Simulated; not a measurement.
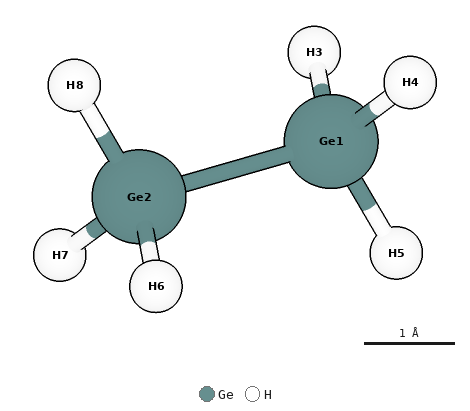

**Figure 1.** The input geometry (ball-and-stick view, seen at a tilt; atoms are numbered from 1 in the order of the input). Sticks mark near contacts. Bond lengths as drawn: Ge–Ge 2.42 Å and Ge–H 1.54 Å.

Run report: Ge2H6, geometry relaxation

Ge2H6, computed with SPW92/aug-pcseg-1, RKS.

The geometry comes from this level: PBE0-D4/def2-TZVP. Figures and captions count atoms from 1; the log counts them from 0 in places.

### Input
```yaml
crystal:
  periodic: [false, false, false]
  atoms:
    - symbol: Ge
      position_ang: [-0.569150, 0.281910, -1.029950]
    - symbol: Ge
      position_ang: [0.569150, -0.281910, 1.029950]
    - symbol: H
      position_ang: [-0.360530, -0.825230, -2.075830]
    - symbol: H
      position_ang: [-2.077470, 0.442320, -0.780090]
    - symbol: H
      position_ang: [-0.023210, 1.601970, -1.597890]
    - symbol: H
      position_ang: [0.367430, 0.829100, 2.073090]
    - symbol: H
      position_ang: [2.076310, -0.450460, 0.778490]
    - symbol: H
      position_ang: [0.017470, -1.597700, 1.602230]
basis:
  gaussian:
    orbitals: aug-pcseg-1.json
total_charge: 0
hamiltonian:
  xc: {name: SPW92}
accuracy: low
relax:
  max_displacement: 0.1
```

Run on 1 thread of Intel Xeon @ 2.50GHz (Skylake/Cascade Lake), 16 GiB of memory available, shared host.

Launch command:
```bash
dft run molecule.yaml --threads 1 --pin off --max-ram 3480MiB --events-out events.jsonl --progress --plain --runs-dir runs
```

### Log
```
The last accepted step is kept in runs//last_step.txt (removed where the run ends without a failure and the disk answers)
Functional definition: SPW92
  name "SPW92"
  exchange = slater_x
  correlation = pw_c
1212 factors; their error is unknown
mean field evaluation 1: about -112947.2893 eV, gradient 1.7e1 eV
mean field evaluation 2: about -112948.2610 eV, gradient 1.0e1 eV
mean field evaluation 4: about -112948.6716 eV, gradient 3.1e-1 eV
mean field evaluation 8: about -112948.6370 eV, gradient 6.0e-2 eV
mean field -112948.63701894 eV, -4150.7858511102 hartree, gradient 3.8e-5 eV, S^2 0.000000; 0 other end points of the search recorded, 0 dependent functions left out
the calculation of the forces begins
reference -112948.63709815 eV, -4150.7858540210 hartree; 35, 35 occupied and 91, 91 virtual orbitals, 1212 factors
relax step   1: F+E_penalty+E_count = -112948.63701894 eV  Δ(F+E_penalty+E_count) = +0.000e0 eV  max|allowed force component| = 2.746e-1 eV/Å  Δτ_max = 0.0000 Å  (24 SCF iters, accepted)
these checks for a lower state are left out or cut short: starts, cluster_reference, orbital_swaps, neighbouring_geometries, increment
1212 factors; their error is unknown
mean field evaluation 16: about -112948.6771 eV, gradient 3.8e-3 eV
mean field -112948.64147959 eV, -4150.7860150360 hartree, gradient 1.2e-5 eV, S^2 0.000000; 0 other end points of the search recorded, 0 dependent functions left out
the calculation of the forces begins
reference -112948.64156035 eV, -4150.7860180040 hartree; 35, 35 occupied and 91, 91 virtual orbitals, 1212 factors
relax step   2: F+E_penalty+E_count = -112948.64147959 eV  Δ(F+E_penalty+E_count) = -4.461e-3 eV  max|allowed force component| = 1.545e-2 eV/Å  Δτ_max = 0.0182 Å  (26 SCF iters, accepted)
these checks for a lower state are left out or cut short: starts, cluster_reference, orbital_swaps, neighbouring_geometries, increment
1212 factors; their error is unknown
mean field -112948.64174804 eV, -4150.7860249015 hartree, gradient 1.2e-5 eV, S^2 0.000000; 0 other end points of the search recorded, 0 dependent functions left out
the calculation of the forces begins
reference -112948.64182834 eV, -4150.7860278523 hartree; 35, 35 occupied and 91, 91 virtual orbitals, 1212 factors
relax step   3: F+E_penalty+E_count = -112948.64174804 eV  Δ(F+E_penalty+E_count) = -2.685e-4 eV  max|allowed force component| = 1.766e-3 eV/Å  Δτ_max = 0.0066 Å  (26 SCF iters, accepted)
1212 factors; their error is unknown
mean field evaluation 32: about -112948.2466 eV, gradient 1.0e1 eV
```

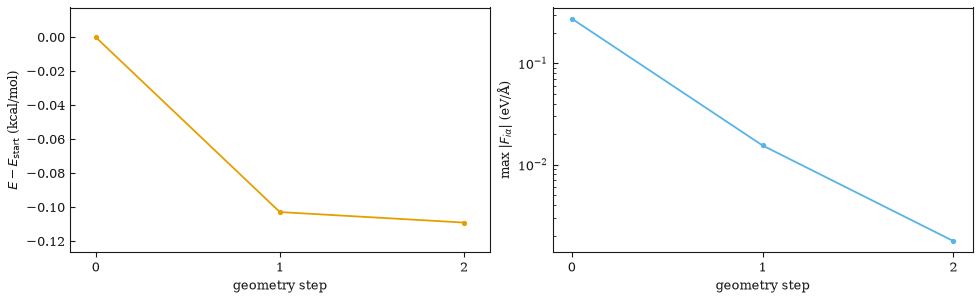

**Figure 2.** Progress of the relaxation, step by step (the first geometry is step 0 here and step 1 in the log). Over 2 geometry steps the energy falls by 0.11 kcal/mol. Largest force component: 0.27 eV/Å at the start, 0.0018 eV/Å at the end. The largest moves after the best rigid fit, 0.014 Å, are those of Ge1 and Ge2. By element the largest moves are Ge 0.014 Å, H 0.012 Å. Among the contacts that change: Ge1–Ge2 2.420 → 2.393 Å, Ge1–H3 1.537 → 1.542 Å. (Atoms are counted from 1 in the order of the input.)

```
mean field -112948.64174804 eV, -4150.7860249015 hartree, gradient 1.2e-5 eV, S^2 0.000000; 1 other end points of the search recorded, 0 dependent functions left out
the calculation of the forces begins
reference -112948.64182834 eV, -4150.7860278523 hartree; 35, 35 occupied and 91, 91 virtual orbitals, 1212 factors
Total energy: -112948.64182834 eV, -4150.7860278523 hartree
Atom 0 at    -0.562726     0.278724    -1.018312 Å, force    -0.000264     0.000131    -0.000440 eV/Å
Atom 1 at     0.562725    -0.278724     1.018313 Å, force     0.000264    -0.000131     0.000440 eV/Å
Atom 2 at    -0.354292    -0.831352    -2.068109 Å, force     0.000227    -0.001492    -0.001022 eV/Å
Atom 3 at    -2.075822     0.440118    -0.768765 Å, force    -0.001721     0.000310     0.000527 eV/Å
Atom 4 at    -0.015674     1.602659    -1.589023 Å, force     0.000896     0.001476    -0.000585 eV/Å
Atom 5 at     0.360813     0.835007     2.065510 Å, force    -0.000500     0.001339     0.001129 eV/Å
Atom 6 at     2.074731    -0.447811     0.767257 Å, force     0.001766     0.000011    -0.000463 eV/Å
Atom 7 at     0.010245    -1.598622     1.593130 Å, force    -0.000669    -0.001645     0.000413 eV/Å
Dipole moment:    -0.000000     0.000000     0.000000 e Å
```

### Trajectory as extended XYZ (Å, eV, eV/Å), 3 frames, from step=1 to step=3
```
8
Properties=species:S:1:pos:R:3:forces:R:3 step=1 energy=-112948.63702
Ge   -0.5692    0.2819   -1.0299    0.1514  -0.0750   0.2746
Ge    0.5692   -0.2819    1.0299   -0.1515   0.0751  -0.2744
H    -0.3605   -0.8252   -2.0758    0.0148  -0.0608  -0.0486
H    -2.0775    0.4423   -0.7801   -0.0760   0.0068   0.0201
H    -0.0232    1.6020   -1.5979    0.0329   0.0681  -0.0233
H     0.3674    0.8291    2.0731   -0.0147   0.0607   0.0485
H     2.0763   -0.4505    0.7785    0.0761  -0.0069  -0.0202
H     0.0175   -1.5977    1.6022   -0.0330  -0.0680   0.0234
8
Properties=species:S:1:pos:R:3:forces:R:3 step=2 energy=-112948.64148
Ge   -0.5620    0.2784   -1.0170    0.0007  -0.0004   0.0013
Ge    0.5620   -0.2784    1.0170   -0.0008   0.0004  -0.0013
H    -0.3508   -0.8337   -2.0630   -0.0050  -0.0024  -0.0154
H    -2.0737    0.4385   -0.7627   -0.0128   0.0038  -0.0093
H    -0.0121    1.6021   -1.5835   -0.0031   0.0090  -0.0133
H     0.3575    0.8375    2.0604    0.0047   0.0022   0.0154
H     2.0726   -0.4464    0.7612    0.0129  -0.0035   0.0093
H     0.0065   -1.5979    1.5877    0.0033  -0.0091   0.0131
8
Properties=species:S:1:pos:R:3:forces:R:3 step=3 energy=-112948.64175
Ge   -0.5627    0.2787   -1.0183   -0.0003   0.0001  -0.0004
Ge    0.5627   -0.2787    1.0183    0.0003  -0.0001   0.0004
H    -0.3543   -0.8314   -2.0681    0.0002  -0.0015  -0.0010
H    -2.0758    0.4401   -0.7688   -0.0017   0.0003   0.0005
H    -0.0157    1.6027   -1.5890    0.0009   0.0015  -0.0006
H     0.3608    0.8350    2.0655   -0.0005   0.0013   0.0011
H     2.0747   -0.4478    0.7673    0.0018   0.0000  -0.0005
H     0.0102   -1.5986    1.5931   -0.0007  -0.0016   0.0004
```

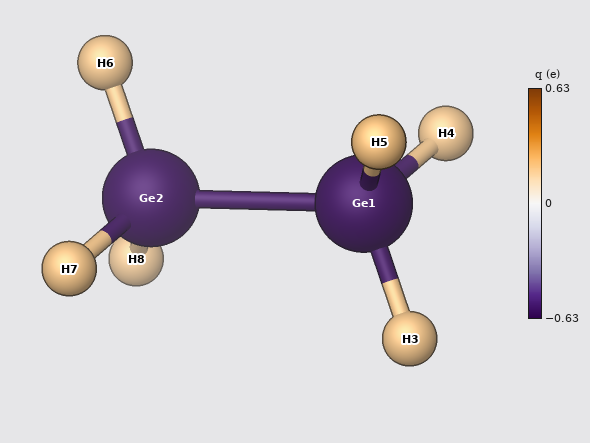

**Figure 3.** Mulliken charges, as the colour of each atom (ball-and-stick view, seen at a tilt; atoms are numbered from 1 in the order of the input; Mulliken charges depend strongly on the basis). By element: Ge −0.60 and H +0.20 e.

### Results in brief

```csv
quantity,value
outcome,converged
total energy,−4150.786028 hartree
basis functions,126
largest force,0.002 eV/Å
SCF solution under orbital rotations,stable
dipole moment,0.00 D
wall time,20 s
peak memory,0.17 GiB
```

### Remarks

The input asks for low accuracy.
